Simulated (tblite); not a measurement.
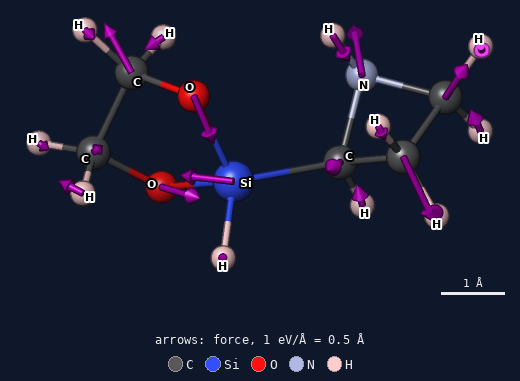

Starting geometry of C$_{5}$H$_{11}$NO$_{2}$Si with the computed forces as purple arrows. Style: ball-and-stick. Shown face on.

Method: GFN2-xTB geometry optimisation, gas phase in tblite 0.8.0. 

**What follows when this structure is relaxed?**

It isn't relaxed: the largest force vector, on the N atom, is 2.57 eV/Å. The final displacements have little in common with the starting forces (cosine between the two patterns 0.27). The largest move after the best rigid fit is that of an H atom, 1.34 Å. Largest moves by element: H 1.34 Å, O 0.87 Å, N 0.62 Å, C 0.54 Å, Si 0.38 Å. Some distances before and after: O–Si 1.743 → 1.641 Å, O–Si 1.713 → 1.643 Å, C–Si 1.835 → 1.898 Å, H–N 1.050 → 1.015 Å. Among the angles between lasting bonds that change: Si–O–C 97.4° → 112.0°, Si–O–C 100.1° → 110.5°, H–C–H 117.8° → 109.7°. Among other motions, torsion angles change about C–C by about 90°, C–O by about 65°, C–O by about 60°. After 112 geometry steps the energy has fallen by 35.1 kcal/mol.

The GFN2-xTB geometry optimisation behind this (20 atoms in its input) took 1.3 s of wall time on one thread of Intel Xeon at 2.7 GHz, with a peak memory of 0.18 GiB. The host was shared with other jobs, which can slow a run.
